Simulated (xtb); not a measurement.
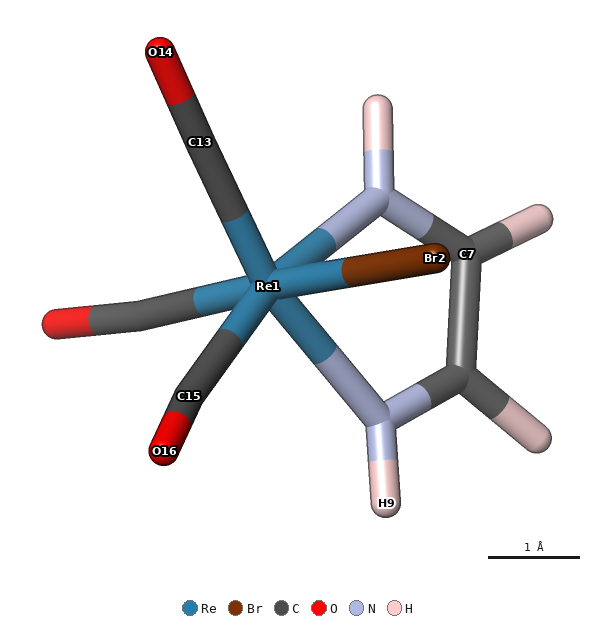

Fig. 1: The input geometry (stick view, seen at a tilt; atoms are numbered from 1 in the order of the input). Sticks mark near contacts.

C₅H₄BrN₂O₃Re: geometry relaxation (part 1 of 4)

The run: geometry relaxation of C₅H₄BrN₂O₃Re (fac-ReBr(CO)3(dadH)). Method and program: GFN2-xTB (xtb 6.7.1).

Input file (struc.xyz):
```
16

Re    -0.57930    -0.60965     0.02683
Br    -0.39606    -0.56681     2.49763
C     -0.64189    -0.69302    -1.91016
O     -0.78980    -0.69443    -3.10286
N      1.53019    -0.31961     0.04504
C      1.83455     0.89380     0.24590
C      0.91998     1.95421     0.27685
N     -0.28187     1.44105     0.13344
H      2.24793    -0.89519     0.00603
H      2.96237     1.16983     0.42626
H      1.22927     2.97338     0.46462
H     -0.97298     2.18379     0.09676
C     -2.44432    -0.46437     0.21793
O     -3.60901    -0.37623     0.37847
C     -0.47975    -2.58260     0.07444
O     -0.38683    -3.55519     0.28400
```

Launch command:
```bash
xtb --gfn2 -o normal -u 0 -- struc.xyz > run.log
```

Log:
```
* xtb version 6.7.1
   ID    Z sym.   atoms
    1   75 Re     1
    2   35 Br     2
    3    6 C      3, 6, 7, 13, 15
    4    8 O      4, 14, 16
    5    7 N      5, 8
    6    1 H      9-12

           -------------------------------------------------
          |                Calculation Setup                |
           -------------------------------------------------

          program call               : xtb --gfn2 -o normal -u 0 -- struc.xyz
          coordinate file            : struc.xyz
          omp threads                :                     1

molecular fragmentation (1/2 indicates fragments):
1111111112111122
# atoms in fragment 1/2:    13     3
 fragment masses (1/2) :      377.19       29.02
CMA distance (Bohr)    :   4.997
constraining FC (au)   :  0.0500

           -------------------------------------------------
          |                 G F N 2 - x T B                 |
           -------------------------------------------------

      * Hamiltonian:
        H0-scaling (s, p, d)           1.850000    2.230000    2.230000
        zeta-weighting                 0.500000
      * Dispersion:
        s8                             2.700000
        a1                             0.520000
        a2                             5.000000
        s9                             5.000000
      * Repulsion:
        kExp                           1.500000    1.000000
        rExp                           1.000000
      * Coulomb:
        alpha                          2.000000
        third order                    shell-resolved
        anisotropic                    true
        a3                             3.000000
        a5                             4.000000
        cn-shift                       1.200000
        cn-exp                         4.000000
        max-rad                        5.000000

          ...................................................
          :                      SETUP                      :
          :.................................................:
          :  # basis functions                  64          :
          :  # atomic orbitals                  62          :
          :  # shells                           30          :
          :  # electrons                        66          :
          :  max. iterations                   250          :
          :  Hamiltonian                  GFN2-xTB          :
          :  restarted?                      false          :
          :  GBSA solvation                  false          :
          :  PC potential                    false          :
          :  electronic temp.          300.0000000     K    :
          :  accuracy                    1.0000000          :
          :  -> integral cutoff          0.2500000E+02      :
          :  -> integral neglect         0.1000000E-07      :
          :  -> SCF convergence          0.1000000E-05 Eh   :
          :  -> wf. convergence          0.1000000E-03 e    :
          :  Broyden damping             0.4000000          :
          :  net charge                          0          :
          :  unpaired electrons                  0          :
          ...................................................

 iter      E             dE          RMSdq      gap      omega  full diag
   1    -37.7888270 -0.377888E+02  0.131E+01    3.23       0.0  T
   2    -36.4118074  0.137702E+01  0.145E+01    0.30       1.0  T
   3    -38.3558465 -0.194404E+01  0.546E+00    1.87       1.0  T
   4    -38.5698985 -0.214052E+00  0.465E+00    0.74       1.0  T
   5    -38.5943275 -0.244290E-01  0.265E+00    0.85       1.0  T
   6    -38.6087198 -0.143924E-01  0.136E+00    0.48       1.0  T
   7    -38.6194283 -0.107085E-01  0.870E-01    0.69       1.0  T
   8    -38.6229094 -0.348110E-02  0.449E-01    0.66       1.0  T
   9    -38.6227737  0.135702E-03  0.364E-01    0.70       1.0  T
  10    -38.6232900 -0.516299E-03  0.184E-01    0.65       1.0  T
  11    -38.6233084 -0.183757E-04  0.118E-01    0.67       1.0  T
  12    -38.6232720  0.363990E-04  0.104E-01    0.66       1.0  T
  13    -38.6233816 -0.109638E-03  0.448E-02    0.67       1.0  T
  14    -38.6233854 -0.377828E-05  0.342E-02    0.67       1.0  T
  15    -38.6233852  0.269435E-06  0.213E-02    0.67       1.2  T
  16    -38.6233895 -0.435345E-05  0.819E-03    0.67       3.1  T
  17    -38.6233897 -0.219554E-06  0.561E-03    0.67       4.5  T
  18    -38.6233898 -0.101564E-06  0.309E-03    0.67       8.1  T
  19    -38.6233899 -0.898743E-07  0.167E-03    0.67      14.9  T
  20    -38.6233899 -0.600698E-08  0.795E-04    0.67      31.5  T
  21    -38.6233899 -0.228538E-08  0.471E-04    0.67      53.0  T

   *** convergence criteria satisfied after 21 iterations ***

         #    Occupation            Energy/Eh            Energy/eV
      -------------------------------------------------------------
         1        2.0000           -0.8546887             -23.2573
       ...           ...                  ...                  ...
        27        2.0000           -0.4630593             -12.6005
        28        2.0000           -0.4105519             -11.1717
        29        2.0000           -0.3988654             -10.8537
        30        2.0000           -0.3934406             -10.7061
        31        2.0000           -0.3889862             -10.5849
        32        2.0000           -0.3731000             -10.1526
        33        2.0000           -0.3721339             -10.1263 (HOMO)
        34        0.0000           -0.3474969              -9.4559 (LUMO)
        35                         -0.2880384              -7.8379
        36                         -0.2783136              -7.5733
        37                         -0.2657549              -7.2316
        38                         -0.2371845              -6.4541
       ...                                ...                  ...
        62                          2.3996828              65.2987
      -------------------------------------------------------------
                  HL-Gap            0.0246370 Eh            0.6704 eV
             Fermi-level           -0.3596688 Eh           -9.7871 eV

 SCC (total)                   0 d,  0 h,  0 min,  0.047 sec
 SCC setup                      ...        0 min,  0.000 sec (  0.376%)
 Dispersion                     ...        0 min,  0.000 sec (  0.329%)
 classical contributions        ...        0 min,  0.000 sec (  0.183%)
 integral evaluation            ...        0 min,  0.006 sec ( 12.713%)
 iterations                     ...        0 min,  0.028 sec ( 59.162%)
 molecular gradient             ...        0 min,  0.013 sec ( 26.625%)
 printout                       ...        0 min,  0.000 sec (  0.564%)

         :::::::::::::::::::::::::::::::::::::::::::::::::::::
         ::                     SUMMARY                     ::
         :::::::::::::::::::::::::::::::::::::::::::::::::::::
         :: total energy             -38.097800983557 Eh    ::
         :: gradient norm              0.739191522289 Eh/a0 ::
         :: HOMO-LUMO gap              0.670405868966 eV    ::
         ::.................................................::
         :: SCC energy               -38.623251509460 Eh    ::
         :: -> isotropic ES            0.060905833213 Eh    ::
         :: -> anisotropic ES          0.003135091227 Eh    ::
         :: -> anisotropic XC         -0.008200479586 Eh    ::
         :: -> dispersion             -0.020878974021 Eh    ::
         :: repulsion energy           0.525450525902 Eh    ::
         :: add. restraining           0.000000000000 Eh    ::
         :: total charge               0.000000000000 e     ::
         :::::::::::::::::::::::::::::::::::::::::::::::::::::

      -----------------------------------------------------------
     |                   =====================                   |
     |                        A N C O P T                        |
     |                   =====================                   |
     |               Approximate Normal Coordinate               |
     |                Rational Function Optimizer                |
      -----------------------------------------------------------
      -----------------------------------------------------------
     |                   =====================                   |
     |                        A N C O P T                        |
     |                   =====================                   |
     |               Approximate Normal Coordinate               |
     |                Rational Function Optimizer                |
      -----------------------------------------------------------

          ...................................................
          :                      SETUP                      :
          :.................................................:
          :   optimization level            normal          :
          :   max. optcycles                   200          :
          :   ANC micro-cycles                  20          :
          :   degrees of freedom                42          :
          :.................................................:
          :   RF solver                   davidson          :
          :   write xtbopt.log                true          :
          :   linear?                        false          :
          :   energy convergence         0.5000000E-05 Eh   :
          :   grad. convergence          0.1000000E-02 Eh/α :
          :   maxmium RF displ.          1.0000000          :
          :   Hlow (freq-cutoff)         0.1000000E-01      :
          :   Hmax (freq-cutoff)         5.0000000          :
          :   S6 in model hess.         20.0000000          :
          ...................................................

generating ANC from exact Hessian ...
Using Lindh-Hessian (1995)
 Shifting diagonal of input Hessian by    1.1713576211563392E-002
 Lowest  eigenvalues of input Hessian
    0.010000    0.010829    0.000000    0.000000    0.000000    0.000000
    0.000000    0.000000    0.012337    0.012486    0.012537    0.012611
    0.013458    0.014745    0.015840    0.018114    0.019133    0.024060
 Highest eigenvalues
    1.634929    1.959749    2.048699    2.184920    2.200154    3.081926

........................................................................
.............................. CYCLE    1 ..............................
........................................................................

 iter      E             dE          RMSdq      gap      omega  full diag
   1    -38.6233899 -0.386234E+02  0.182E-04    0.67       0.0  T
   2    -38.6233899 -0.800071E-11  0.168E-04    0.67     148.9  T
   3    -38.6233899 -0.102247E-09  0.118E-04    0.67     212.0  T
     SCC iter.                  ...        0 min,  0.005 sec
     gradient                   ...        0 min,  0.013 sec
 * total energy  :   -38.0978010 Eh     change       -0.6031513E-09 Eh
   gradient norm :     0.7391880 Eh/α   predicted     0.0000000E+00 (-100.00%)
   displ. norm   :     0.3184349 α      lambda       -0.1947068E+00
   maximum displ.:     0.2093248 α      in ANC's #42, #29, #36, ...

........................................................................
.............................. CYCLE    2 ..............................
........................................................................

 iter      E             dE          RMSdq      gap      omega  full diag
   1    -38.4837876 -0.384838E+02  0.252E+00    0.69       0.0  T
   2    -38.5061232 -0.223356E-01  0.237E+00    0.43       1.0  T
   3    -38.5834511 -0.773279E-01  0.963E-01    0.65       1.0  T
   4    -38.5835045 -0.534114E-04  0.652E-01    0.66       1.0  T
   5    -38.5866152 -0.311067E-02  0.301E-01    0.65       1.0  T
   6    -38.5854578  0.115741E-02  0.312E-01    0.69       1.0  T
   7    -38.5863957 -0.937904E-03  0.198E-01    0.68       1.0  T
   8    -38.5866581 -0.262392E-03  0.130E-01    0.68       1.0  T
   9    -38.5867909 -0.132861E-03  0.384E-02    0.68       1.0  T
  10    -38.5867936 -0.268452E-05  0.266E-02    0.67       1.0  T
  11    -38.5868012 -0.754217E-05  0.138E-02    0.67       1.8  T
  12    -38.5868017 -0.520071E-06  0.850E-03    0.68       2.9  T
  13    -38.5868021 -0.390201E-06  0.607E-03    0.67       4.1  T
  14    -38.5868022 -0.856879E-07  0.369E-03    0.67       6.8  T
  15    -38.5868022 -0.505726E-07  0.251E-03    0.67      10.0  T
  16    -38.5868022 -0.377238E-07  0.105E-03    0.67      23.8  T
  17    -38.5868022 -0.418432E-08  0.624E-04    0.67      40.1  T
  18    -38.5868022 -0.559091E-09  0.348E-04    0.67      71.8  T
     SCC iter.                  ...        0 min,  0.024 sec
     gradient                   ...        0 min,  0.013 sec
 * total energy  :   -38.1811084 Eh     change       -0.8330741E-01 Eh
   gradient norm :     0.1093310 Eh/α   predicted    -0.1072251E+00 (  28.71%)
   displ. norm   :     0.2543205 α      lambda       -0.1090579E-01
   maximum displ.:     0.1562387 α      in ANC's #14, #8, #26, ...

........................................................................
.............................. CYCLE    3 ..............................
........................................................................
```

Run time: the xtb run behind this (16 atoms in its input) needed 0.64 s (wall time) on one thread of Intel Xeon at 2.7 GHz. The host was shared with other jobs, which can slow a run.
